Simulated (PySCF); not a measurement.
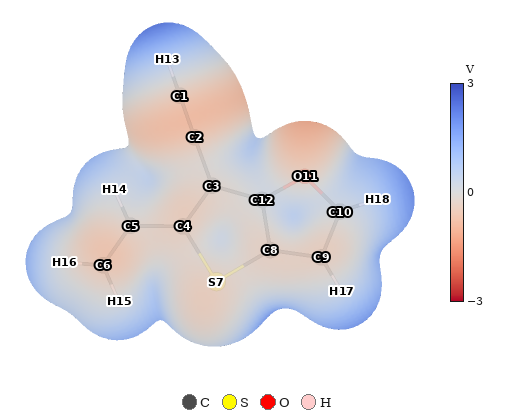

Figure 1: C$_{10}$H$_{6}$OS. The molecular electrostatic potential painted on the density surface at 0.004 e/bohr³, seen across its widest extent; red is negative and blue positive.

Geometry: GFN2-xTB.

All numbers below come from PySCF 2.14.0, PBE0/pcSseg-1, SCF density, gas phase, non-relativistic.

```yaml
atoms:
  - { symbol: C, position_ang: [0.6903, 3.2097, 0.5415] }
  - { symbol: C, position_ang: [0.4032, 2.0590, 0.3512] }
  - { symbol: C, position_ang: [0.0525, 0.7155, 0.1314] }
  - { symbol: C, position_ang: [0.9552, -0.2902, -0.1742] }
  - { symbol: C, position_ang: [2.3733, -0.1289, -0.3141] }
  - { symbol: C, position_ang: [3.2270, -1.1071, -0.6075] }
  - { symbol: S, position_ang: [0.1891, -1.8567, -0.3872] }
  - { symbol: C, position_ang: [-1.3558, -1.1643, -0.0644] }
  - { symbol: C, position_ang: [-2.7249, -1.5005, 0.0374] }
  - { symbol: C, position_ang: [-3.3488, -0.3270, 0.3425] }
  - { symbol: O, position_ang: [-2.4840, 0.7098, 0.4388] }
  - { symbol: C, position_ang: [-1.2650, 0.1999, 0.1906] }
  - { symbol: H, position_ang: [0.9424, 4.2139, 0.7073] }
  - { symbol: H, position_ang: [2.7237, 0.8841, -0.1602] }
  - { symbol: H, position_ang: [2.8924, -2.1198, -0.7630] }
  - { symbol: H, position_ang: [4.2823, -0.9240, -0.6999] }
  - { symbol: H, position_ang: [-3.1777, -2.4608, -0.0942] }
  - { symbol: H, position_ang: [-4.3840, -0.1064, 0.5126] }
```

Where is the surface potential most negative and most positive?

Answer. The most negative region (about −1.0 V) lies over O11, the most positive (about +2.1 V) over H13. O11 is a likely acceptor of a hydrogen bond.

How polar is the molecule by this calculation?

Answer. Its dipole moment is 0.73 D.

Time and hardware: the PBE0/pcSseg-1 NMR shielding run behind this (18 atoms in its input) needed 71 s (wall time) on one thread of Arm Neoverse V2, with a peak memory of 1.1 GiB. The host was shared with other jobs, which can slow a run.
